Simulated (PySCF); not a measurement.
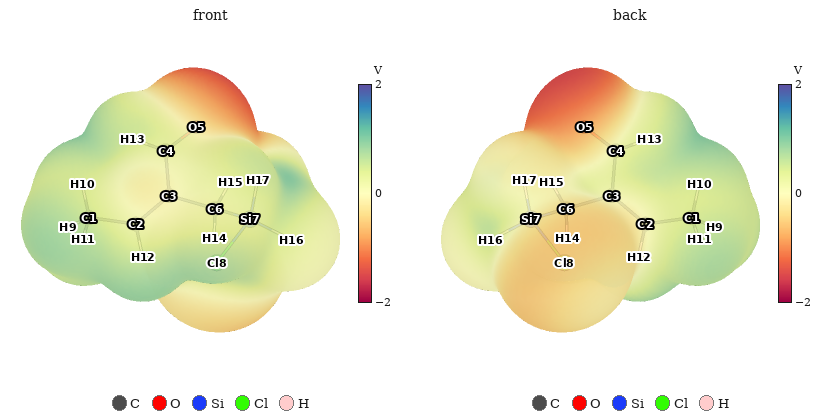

*C5H9ClOSi (SMILES C/C=C(\C=O)C[SiH2]Cl). The molecular electrostatic potential painted on the density surface at 0.001 e/bohr³, seen from the front and from behind; red is negative and blue positive.*

Geometry: GFN2-xTB.

Theory: PySCF, PBE0/pcSseg-1, SCF density, gas phase, non-relativistic.

Input

```
{"job": {"kind": "nmr", "xc": "PBE0", "basis": "pcSseg-1"}, "charge": 0, "multiplicity": 1}
C      2.117009    -1.450067     0.017562
C      1.027207    -0.630408    -0.574031
C      0.346015     0.386671    -0.024917
C      0.591661     0.894515     1.322579
O     -0.132700     1.678442     1.890984
C     -0.795868     1.045509    -0.734161
Si    -2.469607     0.436898    -0.034871
Cl    -2.420267    -1.583888    -0.118247
H      2.966100    -1.478049    -0.665382
H      2.451318    -1.086994     0.983471
H      1.764791    -2.475734     0.135896
H      0.741454    -0.938603    -1.573875
H      1.507414     0.526345     1.818024
H     -0.741214     0.842547    -1.804045
H     -0.731335     2.123608    -0.591673
H     -3.539510     0.895282    -0.920685
H     -2.689467     0.825956     1.347955
```

Launched as:

```sh
OMP_NUM_THREADS=1 python probes_run.py task.json out
```

Question: Describe the electrostatic potential map.

Answer: The most negative region (about −1.5 V) lies over O5, the most positive (about +1.0 V) over Si7, H10 and H13. O5 is a likely acceptor of a hydrogen bond.

Timing: the PBE0/pcSseg-1 NMR shielding run behind this (17 atoms in its input) took 48 s of wall time on one thread of Arm Neoverse V1, with a peak memory of 0.86 GiB. The host was shared with other jobs.
